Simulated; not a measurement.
# Ca9Mg2Si5: single-point calculation

- system: Ca9Mg2Si5 (P1, 16 atoms in the cell)
- method: DFT, LDA, plane waves, PAW, no spin polarisation

The structure was built on a prototype by a generator; it need not be a known phase. Figures and captions count atoms from 1; the log counts them from 0 in places.

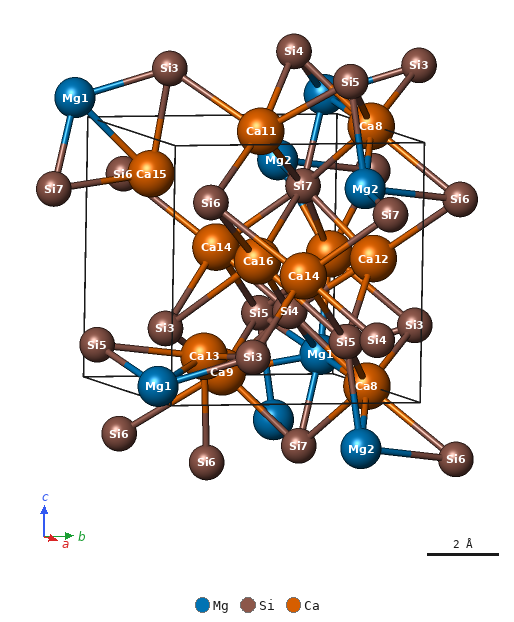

Figure 1. The structure (ball-and-stick view of the cell of the calculation, seen slightly off an axis; bonded neighbours outside the cell are drawn too; atoms are numbered from 1 in the order of the input). An atom can appear more than once, as a periodic image.

Input file
```yaml
crystal:
  lattice:
    - [7.455634, -0.145272, 0.181495]
    - [-0.144923, 7.659198, -0.126886]
    - [0.182049, -0.127644, 7.514646]
  atoms:
    - { symbol: Mg, position: [0.0826299198, 0.918067936, 0.0843495675] }
    - { symbol: Mg, position: [0.8056645398, 0.8337565957, 0.8035855307] }
    - { symbol: Si, position: [0.2070476365, 0.2528029033, 0.2060778064] }
    - { symbol: Si, position: [0.2790417157, 0.7247507262, 0.2741587871] }
    - { symbol: Si, position: [0.7446206565, 0.7898963704, 0.2085442667] }
    - { symbol: Si, position: [0.7481640621, 0.2358943861, 0.7506512814] }
    - { symbol: Si, position: [0.2009519546, 0.7974898338, 0.7474646101] }
    - { symbol: Ca, position: [0.4634010213, 0.9745511902, 0.0037389434] }
    - { symbol: Ca, position: [0.0157543157, 0.5516193748, 0.0144230295] }
    - { symbol: Ca, position: [0.0058744645, 0.9767709619, 0.4618002059] }
    - { symbol: Ca, position: [0.493276335, 0.5207734661, 0.9930693794] }
    - { symbol: Ca, position: [0.4955871445, 0.9800503161, 0.4983072527] }
    - { symbol: Ca, position: [0.7953296324, 0.2017894955, 0.1647827386] }
    - { symbol: Ca, position: [0.9964730829, 0.5241539948, 0.4924264319] }
    - { symbol: Ca, position: [0.1621361133, 0.2002411829, 0.7970026681] }
    - { symbol: Ca, position: [0.4961896238, 0.5156567267, 0.4945723836] }
kpoints:
  mp_grid: { grid: [5, 4, 4] }
hamiltonian:
  xc: lda
scf:
  occupations: { method: gaussian, width: 0.1 }
output:
  forces: true
  eigenvalues: true
  stress: true
```

Machine: 4 threads of Intel Xeon @ 2.50GHz (Skylake/Cascade Lake), 16 GiB of memory available, shared host.

Command:
```bash
dft run input.yaml --threads 4 --pin off --max-ram 9216MiB --backend cpu --events-out ev --progress --plain --runs-dir out
```

Output
```
Engine: dft, x86_64-unknown-linux-gnu
Pseudopotentials: kind: paw
Pseudopotential: Mg, paw, valence charge 10, recommended cutoff 420 eV (normal), Mg.paw
Pseudopotential: Si, paw, valence charge 4, recommended cutoff 420 eV (normal), Si.paw
Pseudopotential: Ca, paw, valence charge 10, recommended cutoff 420 eV (normal), Ca.paw
Functional definition: SPW92
  exchange = slater_x
  correlation = pw_c
Crystal: 16 atoms, lattice volume = 428.592 Å³
Basis set: ecut = 420 eV, 8389 PW (Γ)
Bands: 81, of which v1, the nominal top of the filled ones, is band 65 counted from 1 (64 counted from 0)
Symmetry: 1 space group operations
Space group: P1 (ITA 1), of the structure as read, at distance tolerance 7.5e-5 Å
k-points: 42 of 80 (time reversal used)
Non-local potential: Mg, projectors of the file, l = 0: 3, l = 1: 2, l = 2: 1
Non-local potential: Si, projectors of the file, l = 0: 2, l = 1: 2, l = 2: 2
Non-local potential: Ca, projectors of the file, l = 0: 3, l = 1: 2, l = 2: 2
PAW form: soft (Blöchl's): semilocal exchange-correlation on the pseudo side does not see the compensation charge
PAW frozen core: Mg, regenerated for the run's functional, and the local potential with it (the file was generated under x = pbe(κ = 0.804, μ = 0.2195149727645171), c = pbe(β = 0.06672455060314922))
PAW frozen core: Si, regenerated for the run's functional, and the local potential with it (the file was generated under x = pbe(κ = 0.804, μ = 0.2195149727645171), c = pbe(β = 0.06672455060314922))
PAW frozen core: Ca, regenerated for the run's functional, and the local potential with it (the file was generated under x = pbe(κ = 0.804, μ = 0.2195149727645171), c = pbe(β = 0.06672455060314922))
PAW one-centre angular grid: Mg, 110 points (default); XC on 64 Gauss nodes
PAW one-centre angular grid: Si, 110 points (default); XC on 64 Gauss nodes
PAW one-centre angular grid: Ca, 110 points (default); XC on 64 Gauss nodes
Initial density: superposition of atomic densities (neutral atoms: chi_scale 0, normalization atom), corrected by the library's trained network
Initial wavefunctions: pseudopotential atomic-orbital guess
Functional: x = slater, c = lda
SCF iter   1: F=—  HF=-22803.874881 eV  |F-HF|=—  |Δ(HF+E_count)|=         —  Δρ=5.32e-3  dr2=2.09e-1  ethr=1.77e-3  ⟨swp⟩=11.2  Hψ=17390  notcnv=0
preconditioner: auto → Kerker (q_TF=auto, 2.236 Å⁻¹)  [metal: Δε(μ)=0.000 eV  Ē_g=4.240 eV  σ=0.100 eV  W_gap=0.00  n_scr=80 (ndim 8)  ℏωp=11.6 eV  f_vac=0.000  D(μ)=9.10/eV (n_scr^D=56)]
SCF iter   2: F=—  HF=-22803.849200 eV  |F-HF|=—  |Δ(HF+E_count)|=   2.57e-2  Δρ=3.07e-3  dr2=7.46e-2  ethr=1.61e-4  ⟨swp⟩=1.7  Hψ=5327  notcnv=0
SCF iter   3: F=—  HF=-22803.833180 eV  |F-HF|=—  |Δ(HF+E_count)|=   1.60e-2  Δρ=7.08e-4  dr2=4.52e-3  ethr=5.74e-5  ⟨swp⟩=2.0  Hψ=3923  notcnv=0
SCF iter   4: F=—  HF=-22803.832391 eV  |F-HF|=—  |Δ(HF+E_count)|=   7.89e-4  Δρ=2.56e-4  dr2=7.08e-4  ethr=3.47e-6  ⟨swp⟩=2.1  Hψ=4731  notcnv=0
SCF iter   5: F=—  HF=-22803.832268 eV  |F-HF|=—  |Δ(HF+E_count)|=   1.23e-4  Δρ=5.78e-5  dr2=4.41e-5  ethr=5.45e-7  ⟨swp⟩=2.3  Hψ=4257  notcnv=0
SCF iter   6: F=—  HF=-22803.832319 eV  |F-HF|=—  |Δ(HF+E_count)|=   5.03e-5  Δρ=1.87e-5  dr2=3.53e-6  ethr=3.39e-8  ⟨swp⟩=2.0  Hψ=4742  notcnv=0  defer=2
SCF iter   7: F=—  HF=-22803.832318 eV  |F-HF|=—  |Δ(HF+E_count)|=   6.44e-7  Δρ=6.49e-6  dr2=4.59e-7  ethr=2.72e-9  ⟨swp⟩=2.0  Hψ=5867  notcnv=0  defer=2
SCF iter   8: F=-22803.832318 eV  HF=-22803.832318 eV  |F-HF|=2.20e-8  |Δ(HF+E_count)|=   1.20e-7  Δρ=2.24e-6  dr2=3.94e-8  ethr=7.69e-11  ⟨swp⟩=12.4  Hψ=16135  notcnv=0
SCF 1 converged in 8 iterations: F = -22803.832318 eV  dr2 = 3.94e-8
  greatest PAW one-centre occupation: 1.000 electrons in one spin orbital (limit 2), on the Mg atom at site 0 (counted from 0), in its partial waves of l = 1
SCF converged after 8 iterations
Free energy (F): -22803.832318 eV
Harris-Foulkes:  -22803.832318 eV  (|F-HF|=2.20e-8)
Internal energy: -22803.786006 eV  (E = F + TS)
E sigma→0 (E₀):  -22803.809162 eV
Entropy (-TS):   -0.046312 eV (-2.894 meV/atom)
Fermi energy:    6.563049 eV
--- Per-component energies (eV) ---
  E_band       = -2024.666653
  E_kinetic    = 2841.259833
  E_local      = -11007.771913  (includes V_loc(G=0)·N_el)
  E_nonlocal   = 930.609883
  E_hartree    = 3853.117859
  E_xc         = -1542.316297
  E_vxc        = -1832.407177  (∫ρ·V_xc dr)
  E_paw        = -10317.076154  (= ΣΔE_a)
  E_vpaw       = -662.595520  (= ΣTr[D̂ρ^β])
  E_aug_tail   = -0.000014  (compensation charges beyond the density's cutoff)
  E_ewald      = -7564.880307
  E_core_change = 3.271104  (= ΣΔE_core)
  E_smearing   = -0.046312  (= −TS)
  E_closure    = 0.000000  (closes the sum)
  Σ components = -22803.832318   (vs F -22803.832318, Δ=0.00e0)
--- Forces (eV/Å), atoms counted from 1 ---
  atom   1  Mg    -0.01111144     0.05735823    -0.02734832
  atom   2  Mg     0.05125393     0.06314768     0.03496277
  atom   3  Si    -0.11619210    -0.01671045    -0.09859452
  atom   4  Si     0.12301000    -0.10111599     0.06670354
  atom   5  Si    -0.00073318     0.10419355    -0.08122572
  atom   6  Si     0.04071490    -0.06949088     0.03838818
  atom   7  Si    -0.07964208     0.10046624     0.02813137
  atom   8  Ca    -0.04534910    -0.05119821     0.04349768
  atom   9  Ca     0.04817643     0.06738591     0.03393865
  atom  10  Ca     0.03882195    -0.03969956    -0.02990891
  atom  11  Ca    -0.03539600     0.00215630     0.08729149
  atom  12  Ca    -0.03426102    -0.06371664    -0.00743298
  atom  13  Ca     0.08661387    -0.05939386    -0.07224819
  atom  14  Ca     0.09277402     0.00160844    -0.01344981
  atom  15  Ca    -0.07187619    -0.06270917     0.07867341
  atom  16  Ca    -0.08684299     0.06770607    -0.08135194
  max |Σ_I F_I| component: 3.90e-5 eV/Å
--- Stress (GPa, compression-positive) ---
       -3.005954      -0.030226       0.075597
       -0.030226      -2.816976      -0.011913
        0.075597      -0.011913      -2.812838
  P = ⅓ Tr σ = -2.8786 GPa (-28.786 kbar)
--- Band table (eV; the first three rows and the last of 42) ---
  k-point 0: bands = ["-68.7219", "-68.2248", "-36.1606", "-36.1570", "-36.1310", "-35.6619", "-35.6569", "-35.6516", "-34.8290", "-34.6788", "-34.6148", "-34.4996", "-34.4751", "-34.3694", "-34.1225", "-34.1142", "-34.1124", "-16.1159", "-16.1045", "-16.0410", "-16.0242", "-15.9931", "-15.9794", "-15.9529", "-15.9319", "-15.8981", "-15.8039", "-15.7878", "-15.7565", "-15.7353", "-15.7271", "-15.7005", "-15.6909", "-15.6348", "-15.6064", "-15.4671", "-15.4549", "-15.4354", "-15.4155", "-15.4131", "-15.4020", "-15.3756", "-15.3606", "-15.3565", "-1.5713", "-0.3917", "-0.3427", "-0.2270", "0.2055", "2.6563", "3.2288", "3.2526", "3.9704", "4.5348", "4.6258", "4.7133", "4.9137", "5.1294", "5.2130", "5.3532", "5.3725", "5.4763", "5.5658", "5.9001", "6.0140", "6.2710", "6.3729", "7.1577", "7.2504", "7.3106", "7.4445", "7.4948", "8.0013", "8.0717", "8.1332", "8.1513", "8.3093", "8.3752", "8.5019", "8.5372", "8.6395"]
  k-point 1: bands = ["-68.7219", "-68.2248", "-36.1606", "-36.1570", "-36.1310", "-35.6620", "-35.6569", "-35.6516", "-34.8290", "-34.6788", "-34.6148", "-34.4995", "-34.4752", "-34.3694", "-34.1225", "-34.1142", "-34.1124", "-16.1141", "-16.1036", "-16.0381", "-16.0249", "-15.9966", "-15.9758", "-15.9541", "-15.9298", "-15.8975", "-15.8032", "-15.7897", "-15.7549", "-15.7358", "-15.7253", "-15.7032", "-15.6897", "-15.6344", "-15.6029", "-15.4673", "-15.4543", "-15.4352", "-15.4190", "-15.4123", "-15.4046", "-15.3781", "-15.3627", "-15.3592", "-1.4594", "-0.5679", "-0.3473", "-0.2236", "0.2052", "2.7605", "3.3618", "3.4419", "3.8449", "4.3177", "4.4667", "4.5770", "4.7467", "4.9761", "5.0917", "5.2290", "5.2929", "5.6717", "5.9457", "6.0975", "6.2606", "6.5442", "6.7187", "7.0379", "7.3007", "7.3744", "7.4358", "7.6102", "7.8418", "7.9951", "8.0388", "8.1236", "8.2736", "8.3249", "8.4001", "8.5734", "8.6407"]
  k-point 2: bands = ["-68.7219", "-68.2248", "-36.1606", "-36.1570", "-36.1310", "-35.6620", "-35.6569", "-35.6516", "-34.8290", "-34.6788", "-34.6148", "-34.4995", "-34.4752", "-34.3694", "-34.1226", "-34.1143", "-34.1124", "-16.1126", "-16.1024", "-16.0349", "-16.0256", "-15.9990", "-15.9733", "-15.9553", "-15.9276", "-15.8970", "-15.8026", "-15.7919", "-15.7534", "-15.7364", "-15.7231", "-15.7059", "-15.6886", "-15.6341", "-15.5988", "-15.4676", "-15.4536", "-15.4346", "-15.4233", "-15.4111", "-15.4081", "-15.3803", "-15.3669", "-15.3595", "-1.2756", "-0.8287", "-0.3435", "-0.2044", "0.2017", "2.9178", "3.3997", "3.6387", "3.8090", "4.1172", "4.2365", "4.3507", "4.8062", "5.0099", "5.1171", "5.2260", "5.3246", "5.4102", "6.1020", "6.2152", "6.4918", "6.7439", "6.9284", "7.2085", "7.4312", "7.5028", "7.6126", "7.6168", "7.6758", "7.9177", "7.9754", "8.0699", "8.1161", "8.2685", "8.3606", "8.5642", "8.6260"]
  k-point 41: bands = ["-68.7219", "-68.2248", "-36.1606", "-36.1570", "-36.1310", "-35.6620", "-35.6569", "-35.6516", "-34.8290", "-34.6787", "-34.6148", "-34.4996", "-34.4751", "-34.3693", "-34.1226", "-34.1144", "-34.1123", "-16.1085", "-16.1000", "-16.0319", "-16.0265", "-15.9940", "-15.9764", "-15.9521", "-15.9283", "-15.8972", "-15.8092", "-15.7883", "-15.7542", "-15.7319", "-15.7301", "-15.6995", "-15.6896", "-15.6295", "-15.5990", "-15.4753", "-15.4446", "-15.4358", "-15.4252", "-15.4161", "-15.4099", "-15.3835", "-15.3706", "-15.3627", "-1.0963", "-0.7533", "-0.4579", "-0.2719", "0.0068", "2.9633", "3.2197", "3.6240", "3.7789", "4.1899", "4.4890", "4.6125", "4.9089", "5.0254", "5.0806", "5.2274", "5.3703", "5.5990", "5.9729", "6.1674", "6.3807", "6.7287", "6.9300", "7.1804", "7.3657", "7.4367", "7.4755", "7.6468", "7.8070", "7.8543", "8.0263", "8.1096", "8.3198", "8.3748", "8.5007", "8.5344", "8.6601"]
```

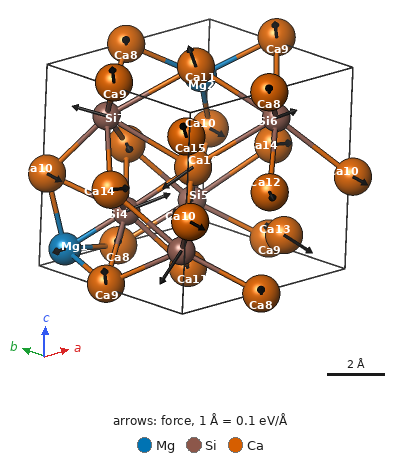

Figure 2. Forces on the atoms as black arrows (ball-and-stick view of the cell of the calculation, seen at an oblique angle; atoms are numbered from 1 in the order of the input). The largest act on Si4 (0.17 eV/Å); Si3 (0.15 eV/Å); Ca16 (0.14 eV/Å); Si5, Si7 (0.13 eV/Å), among others. The geometry is not a stationary point of this energy.

Key numbers

```json
{"quantity": "outcome", "value": "converged"}
{"quantity": "space group (tolerance 0.01 Å)", "value": "P1 (1)"}
{"quantity": "electrons treated", "value": "130"}
{"quantity": "free energy", "value": "−22803.8323 eV"}
{"quantity": "Fermi energy", "value": "6.563 eV"}
{"quantity": "gap on the k-point mesh", "value": "none (metallic)"}
{"quantity": "pressure", "value": "−2.88 GPa"}
{"quantity": "largest force (length of the vector)", "value": "0.173 eV/Å"}
{"quantity": "wall time", "value": "37 s (CPU time 2.4 min)"}
{"quantity": "peak memory", "value": "1.5 GiB"}
```

Remarks

Settings chosen away from the usual ones: hamiltonian.xc set to lda (from pbe); basis.ecutwfc removed.
